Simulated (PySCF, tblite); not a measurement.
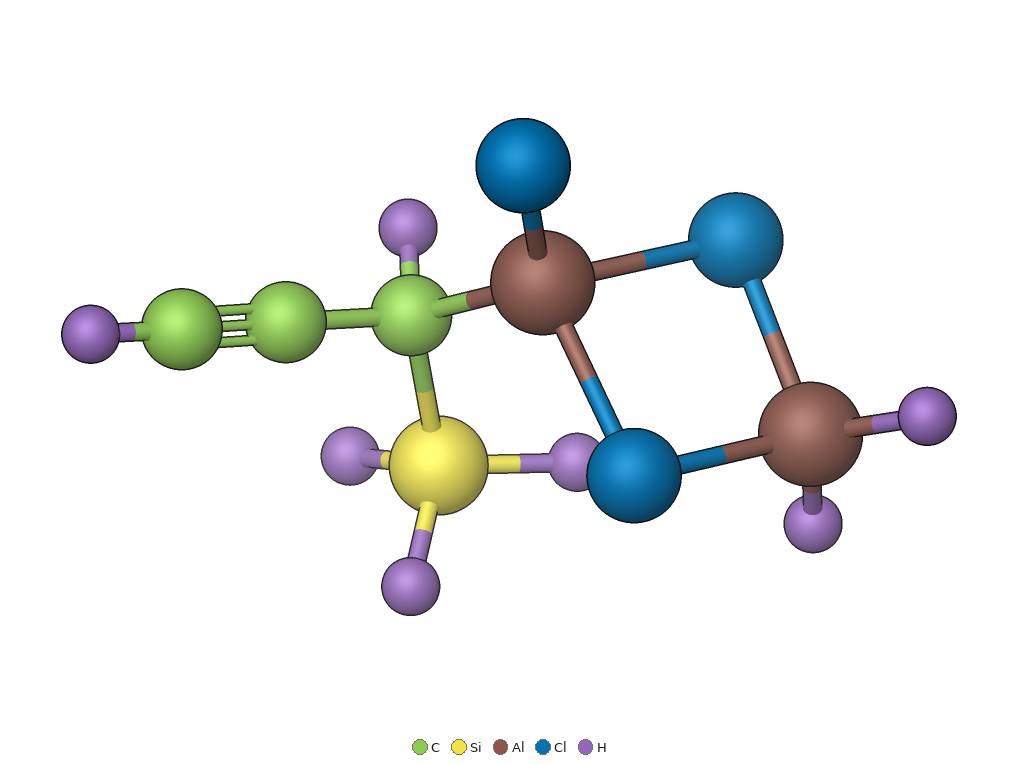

Rendered structure (ball-and-stick style). Multiple sticks mark multiple bonds (one Kekulé form).

The geometry was computed by an optimisation with GFN2-xTB. A GFN2-xTB frequency run at this geometry shows a minimum.

Give the formula.

Answer. C₃H₇Al₂Cl₃Si, 16 atoms: 3 carbon, 7 hydrogen, 2 aluminium, 3 chlorine and 1 silicon.

Name functional groups in it.

Answer. Among them: alkyne, Si–H bond.

Give a SMILES string for it.

Answer. C#C[C@H]([SiH3])[Al-]1([Cl])[Cl+][AlH2-][Cl+]1

Count the bonded pairs by element.

Answer. 5 Al–Cl, 3 Si–H, 2 C–C, 2 C–H, 2 Al–H, 1 C–Si, 1 C–Al.

Which point group does it belong to?

Answer. C1.

The parts below concern this one geometry. Atoms keep their numbers from picture to picture.

### Electronic properties

A GFN2-xTB frequency run at this geometry shows a minimum. Properties computed with PBE0/pcSseg-1, gas phase (PySCF 2.14.0).

Give the HOMO energy (Kohn–Sham orbital) at this level.

Answer. −7.34 eV.

Give the LUMO energy (Kohn–Sham orbital) at this level.

Answer. −0.65 eV.

Estimate the dipole moment.

Answer. 1.07 D.

### NMR shielding

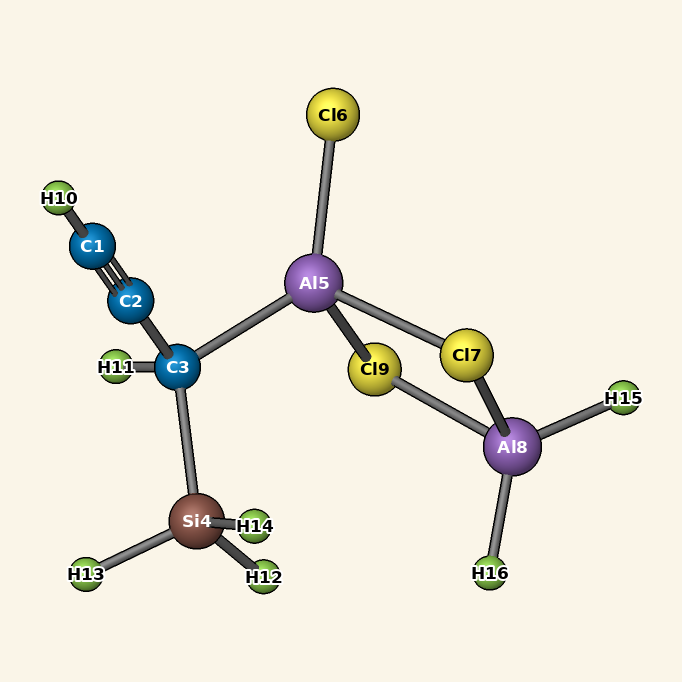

The questions are on isotropic NMR shieldings of the Al atoms. A GFN2-xTB frequency run at this geometry shows a minimum. Level of theory: GIAO PBE0/pcSseg-1 NMR shielding, non-relativistic, gas phase (PySCF 2.14.0).

List the isotropic NMR shieldings of the Al atoms.

| atom | σ (ppm) |
| --- | --- |
| Al5 | 439.6 |
| Al8 | 416.2 |

### Charges

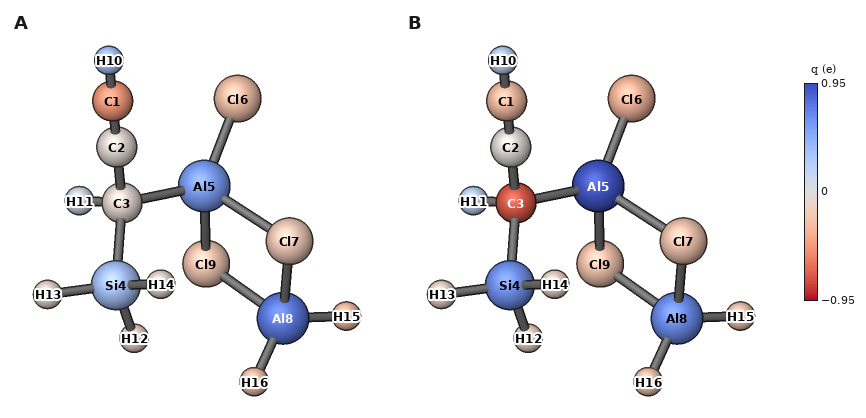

Atomic charges of one calculation by 2 schemes, on one colour scale. A GFN2-xTB frequency run at this geometry shows a minimum. Level of theory: PBE0/pcSseg-1 (PySCF 2.14.0).

The schemes are ESP-fitted, IAO. Which panel shows which?

Answer. A ESP-fitted, B IAO.

List the charges (e), one line for each set of equivalent atoms.

```json
{"atom": "C1", "ESP-fitted": "−0.47", "IAO": "−0.28"}
{"atom": "C2", "ESP-fitted": "−0.05", "IAO": "−0.04"}
{"atom": "C3", "ESP-fitted": "−0.06", "IAO": "−0.73"}
{"atom": "Si4", "ESP-fitted": "0.32", "IAO": "0.62"}
{"atom": "Al5", "ESP-fitted": "0.56", "IAO": "0.90"}
{"atom": "Cl6", "ESP-fitted": "−0.24", "IAO": "−0.31"}
{"atom": "Cl7", "ESP-fitted": "−0.17", "IAO": "−0.22"}
{"atom": "Al8", "ESP-fitted": "0.73", "IAO": "0.64"}
{"atom": "Cl9", "ESP-fitted": "−0.20", "IAO": "−0.23"}
{"atom": "H10", "ESP-fitted": "0.31", "IAO": "0.20"}
{"atom": "H11", "ESP-fitted": "0.07", "IAO": "0.18"}
{"atom": "H12", "ESP-fitted": "−0.13", "IAO": "−0.12"}
{"atom": "H13", "ESP-fitted": "−0.07", "IAO": "−0.10"}
{"atom": "H14", "ESP-fitted": "−0.07", "IAO": "−0.11"}
{"atom": "H15", "ESP-fitted": "−0.27", "IAO": "−0.21"}
{"atom": "H16", "ESP-fitted": "−0.25", "IAO": "−0.21"}
```

The geometry is semi-empirical. Around Al, Si such bond lengths and angles can be off by a tenth of an ångström or more and by several degrees, and values that hang on the shape move with them.

Wall times with 16 atoms in the input: PBE0/pcSseg-1 NMR shielding in PySCF, 94 s, on one thread of Arm Neoverse N1. The hosts were shared, so the times are rough.
